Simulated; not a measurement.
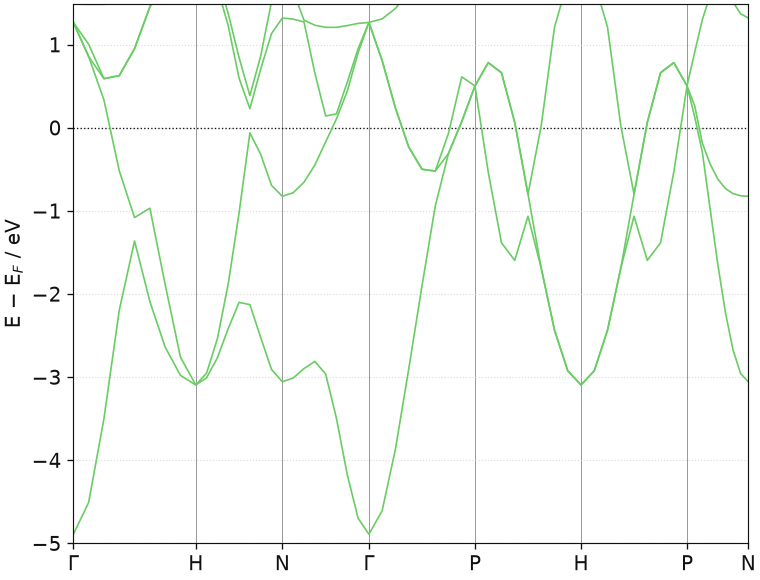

Band structure. Energies are counted from the Fermi level. The path runs straight from each named point to the next.

What lattice type does the k path imply?

A body-centred cubic lattice: the path Γ–H–N–Γ–P–H–P–N runs through the special points of its Brillouin zone.

System: Th, space group Im-3m (No. 229), 1 atom in the cell.

Space group Im-3m (No. 229). a = 4.037 Å, b = 4.037 Å, c = 4.037 Å, α = 90.00°, β = 90.00°, γ = 90.00°
```
atom  site  symmetry       x       y       z
  Th    2a      m-3m  0.0000  0.0000  0.0000
```

Method: DFT, r2SCAN, PAW with the program's default frozen-core files, scalar-relativistic, no spin polarisation, 13×13×13 k mesh, 500 eV cutoff.

Is there a gap at the Fermi level?

A metal: 3 bands cross the Fermi level along this path.

Spin-orbit coupling is left out, which matters for Th.

Cost: the run behind this took 22 s (wall time) on one thread (processor not recorded). The program was a development build.
